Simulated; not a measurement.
# Band structures of MgBr₂, CaBr₂ and SrBr₂

MgBr₂, CaBr₂ and SrBr₂ in single layers of one structure, each calculated with the PBE functional. They differ in one element alone, Mg, Ca and Sr, which stand in one column of the periodic table. Each panel has its zero at its own valence-band top.

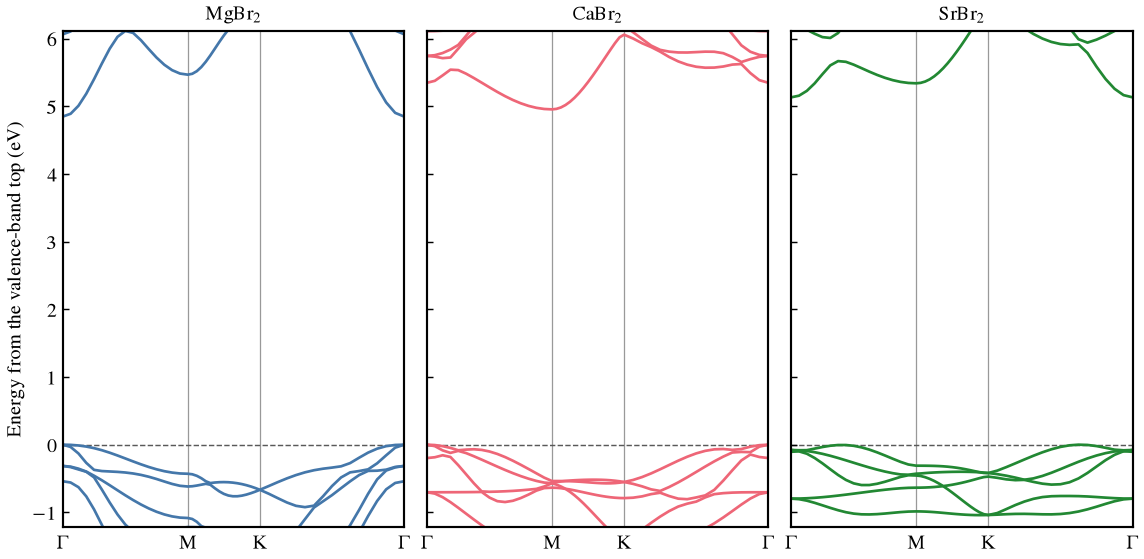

| compound | a (Å) | gap on the path (eV) | kind | valence top | conduction bottom |
| --- | --- | --- | --- | --- | --- |
| MgBr₂ | 3.82 | 4.85 | direct | Γ | Γ |
| CaBr₂ | 4.21 | 4.96 | indirect | Γ | M |
| SrBr₂ | 4.53 | 5.13 | indirect | between Γ and K (about 38 % of the way from Γ) | Γ |

From MgBr₂ to SrBr₂ the gap rises at each step, from 4.85 to 5.13 eV. MgBr₂ is direct, CaBr₂ is indirect and SrBr₂ is indirect. Spin–orbit coupling is left out, which matters most for the heaviest of them.

Measured cost of the runs behind these results (SCF, bands and DOS, PBE-D3(BJ), 3 atoms, k-mesh 12×12×1, cutoff 420 eV), on shared hosts:

| formula | hardware | wall time |
| --- | --- | --- |
| MgBr2 | 2 threads of Intel Xeon at 2.60GHz (Ice Lake) | 6.3 s |
| CaBr2 | 2 threads of Arm Neoverse V1 | 12 s |
| SrBr2 | 2 threads of Arm Neoverse V2 | 12 s |
